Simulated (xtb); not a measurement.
**CH₂Cl₂F₂Si: energy and gradient calculation**

CH₂Cl₂F₂Si, SMILES FC(F)(Cl)[SiH2]Cl, computed with GFN0-xTB (xtb 6.7.1).

The geometry comes from this level: GFN2-xTB.

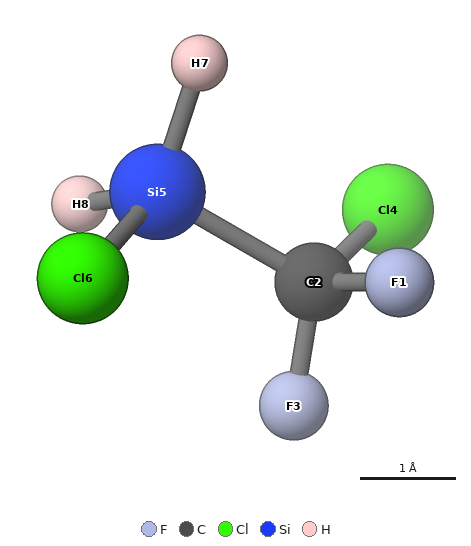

**Figure 1.** The structure as given in the input (ball-and-stick view, seen at a tilt; atoms are numbered from 1 in the order of the input). Bond lengths as drawn: Cl–Si 1.98 Å, C–Cl 1.79 Å, C–F 1.35 Å, C–Si 1.95 Å and H–Si 1.45 Å.

**The input (mol.xyz)**
```
8

F      1.695130    -0.531150     0.708330
C      0.463490    -0.778750     0.212650
F     -0.163490    -1.509280     1.160400
Cl     0.656850    -1.815060    -1.234210
Si    -0.510550     0.851130    -0.250650
Cl    -0.673350     1.931400     1.406630
H      0.323080     1.484920    -1.260730
H     -1.791160     0.366770    -0.742430
```

Run on 1 thread of Intel Xeon @ 2.50GHz (Skylake/Cascade Lake), 16 GiB of memory available, shared host.

Command:
```bash
xtb mol.xyz --grad --gfn 0 > xtb.out 2> xtb.err
```

**Log**
```
* xtb version 6.7.1
   ID    Z sym.   atoms
    1    9 F      1, 3
    2    6 C      2
    3   17 Cl     4, 6
    4   14 Si     5
    5    1 H      7, 8

           -------------------------------------------------
          |                Calculation Setup                |
           -------------------------------------------------

          program call               : xtb mol.xyz --grad --gfn 0
          coordinate file            : mol.xyz
          omp threads                :                     1

           -------------------------------------------------
          |                 G F N 0 - x T B                 |
           -------------------------------------------------

      * Hamiltonian:
        H0-scaling (s, p, d)           2.000000    2.486800    2.270000
        zeta-weighting                 1.000000
      * Dispersion:
        s8                             2.850000
        a1                             0.800000
        a2                             4.600000
        s9                             0.000000
      * Repulsion:
        kExp                           1.500000
        rExp                           1.000000
      * Coulomb:
        alpha                          0.000000
        third order                    atomic
        anisotropic                    false
      * Polar bond correction:
        rad-shift                      0.053700
        strength                      -0.012900
        en-exp                         3.484700
        en-scale                       0.509700

          ...................................................
          :                      SETUP                      :
          :.................................................:
          :  # basis functions                  46          :
          :  # atomic orbitals                  43          :
          :  # shells                           19          :
          :  # electrons                        38          :
          :  electronic temp.          300.0000000     K    :
          :  accuracy                    1.0000000          :
          :  -> integral cutoff          0.2500000E+02      :
          :  -> integral neglect         0.1000000E-07      :
          ...................................................
  Checking positiv definite overlap ...  done.

         #    Occupation            Energy/Eh            Energy/eV
      -------------------------------------------------------------
         1        2.0000           -0.9722172             -26.4554
       ...           ...                  ...                  ...
        13        2.0000           -0.4577436             -12.4558
        14        2.0000           -0.4490548             -12.2194
        15        2.0000           -0.4477198             -12.1831
        16        2.0000           -0.4378997             -11.9159
        17        2.0000           -0.4348106             -11.8318
        18        2.0000           -0.4347693             -11.8307
        19        2.0000           -0.3977969             -10.8246 (HOMO)
        20                         -0.2308107              -6.2807 (LUMO)
        21                         -0.2180158              -5.9325
        22                         -0.2031613              -5.5283
        23                         -0.2022260              -5.5028
        24                         -0.1082929              -2.9468
       ...                                ...                  ...
        43                          0.8282712              22.5384
      -------------------------------------------------------------
                  HL-Gap            0.1669862 Eh            4.5439 eV
             Fermi-level            0.0000000 Eh            0.0000 eV

 EHT (total)                   0 d,  0 h,  0 min,  0.005 sec
 EHT setup                      ...        0 min,  0.000 sec (  1.483%)
 Coordination number            ...        0 min,  0.000 sec (  0.584%)
 EEQ model density              ...        0 min,  0.000 sec (  0.911%)
 D4 Dispersion                  ...        0 min,  0.000 sec (  3.189%)
 Integral evaluation            ...        0 min,  0.002 sec ( 33.996%)
 Cholesky factorization         ...        0 min,  0.000 sec (  2.233%)
 Zeroth order Hamiltonian       ...        0 min,  0.001 sec ( 16.677%)
 Gradient calculation           ...        0 min,  0.002 sec ( 37.928%)

         :::::::::::::::::::::::::::::::::::::::::::::::::::::
         ::                     SUMMARY                     ::
         :::::::::::::::::::::::::::::::::::::::::::::::::::::
         :: total energy             -21.379249684732 Eh    ::
         :: gradient norm              0.031806251881 Eh/a0 ::
         :: HOMO-LUMO gap              4.543925703252 eV    ::
         ::.................................................::
         :: H0 energy                -21.329245839372 Eh    ::
         :: repulsion energy           0.076804289563 Eh    ::
         :: electrostat energy        -0.099473951068 Eh    ::
         :: -> Gsolv                   0.000000000000 Eh    ::
         ::    -> Gsasa                0.000000000000 Eh    ::
         ::    -> Gshift               0.000000000000 Eh    ::
         :: dispersion energy         -0.002659073136 Eh    ::
         :: short-range corr.         -0.024675110719 Eh    ::
         :: add. restraining           0.000000000000 Eh    ::
         :: total charge               0.000000000000 e     ::
         :::::::::::::::::::::::::::::::::::::::::::::::::::::

           -------------------------------------------------
          |                Property Printout                |
           -------------------------------------------------

    * Orbital Energies and Occupations

         #    Occupation            Energy/Eh            Energy/eV
      -------------------------------------------------------------
         1        2.0000           -0.9722172             -26.4554
       ...           ...                  ...                  ...
         7        2.0000           -0.4972790             -13.5317
         8        2.0000           -0.4864636             -13.2373
         9        2.0000           -0.4859544             -13.2235
        10        2.0000           -0.4762610             -12.9597
        11        2.0000           -0.4708721             -12.8131
        12        2.0000           -0.4592502             -12.4968
        13        2.0000           -0.4577436             -12.4558
        14        2.0000           -0.4490548             -12.2194
        15        2.0000           -0.4477198             -12.1831
        16        2.0000           -0.4378997             -11.9159
        17        2.0000           -0.4348106             -11.8318
        18        2.0000           -0.4347693             -11.8307
        19        2.0000           -0.3977969             -10.8246 (HOMO)
        20                         -0.2308107              -6.2807 (LUMO)
        21                         -0.2180158              -5.9325
        22                         -0.2031613              -5.5283
        23                         -0.2022260              -5.5028
        24                         -0.1082929              -2.9468
        25                         -0.0963512              -2.6218
        26                         -0.0913968              -2.4870
        27                         -0.0832047              -2.2641
        28                         -0.0695248              -1.8919
        29                         -0.0657763              -1.7899
        30                         -0.0644134              -1.7528
       ...                                ...                  ...
        43                          0.8282712              22.5384
      -------------------------------------------------------------
                  HL-Gap            0.1669862 Eh            4.5439 eV
             Fermi-level            0.0000000 Eh            0.0000 eV

     #   Z          covCN         q      C6AA      α(0)
     1   9 F        0.819    -0.216    11.450     3.898
     2   6 C        3.318     0.370    20.489     7.204
     3   9 F        0.819    -0.216    11.451     3.898
     4  17 Cl       1.006    -0.153   101.937    15.434
     5  14 Si       3.579     0.487   138.851    21.864
     6  17 Cl       0.805    -0.222   104.055    15.592
     7   1 H        0.920    -0.025     3.532     2.939
     8   1 H        0.921    -0.025     3.532     2.939

 Mol. C6AA /au·bohr⁶  :       2177.603610
 Mol. C8AA /au·bohr⁸  :      86160.265119
 Mol. α(0) /au        :         73.768416

Wiberg/Mayer (AO) data.
largest (>0.10) Wiberg bond orders for each atom

 ---------------------------------------------------------------------------
     #   Z sym  total        # sym  WBO       # sym  WBO       # sym  WBO
 ---------------------------------------------------------------------------
     1   9 F    1.041 --     2 C    0.916
     2   6 C    3.587 --     1 F    0.916     3 F    0.916     4 Cl   0.907
                             5 Si   0.807
     3   9 F    1.041 --     2 C    0.916
     4  17 Cl   1.059 --     2 C    0.907
     5  14 Si   3.903 --     6 Cl   1.180     8 H    0.886     7 H    0.886
                             2 C    0.807
     6  17 Cl   1.232 --     5 Si   1.180
     7   1 H    0.921 --     5 Si   0.886
     8   1 H    0.921 --     5 Si   0.886
 ---------------------------------------------------------------------------

Topologies differ in total number of bonds
Writing topology from bond orders to xtbtopo.mol

 dipole moment from electron density (au)
     X       Y       Z
  -0.5663   0.9077  -0.3597  total (Debye):    2.869

           -------------------------------------------------
          | TOTAL ENERGY              -21.379249684732 Eh   |
          | GRADIENT NORM               0.031806251881 Eh/α |
          | HOMO-LUMO GAP               4.543925703252 eV   |
           -------------------------------------------------

------------------------------------------------------------------------
------------------------------------------------------------------------
 total:
 *  cpu-time:     0 d,  0 h,  0 min,  0.017 sec
 * ratio c/w:     1.000 speedup
 SCF:
 *  cpu-time:     0 d,  0 h,  0 min,  0.005 sec
 * ratio c/w:     1.000 speedup
```

**Standard error**
```
normal termination of xtb
```

**Summary**

| quantity | value |
| --- | --- |
| outcome | converged |
| electrons treated | 38 |
| total energy | −21.379250 hartree |
| dispersion energy | −0.002659 hartree |
| basis functions | 46 |
| largest force | 1.151 eV/Å |
| HOMO | −10.82 eV |
| LUMO | −6.28 eV |
| dipole moment | 2.87 D |
| peak memory | 0.07 GiB |
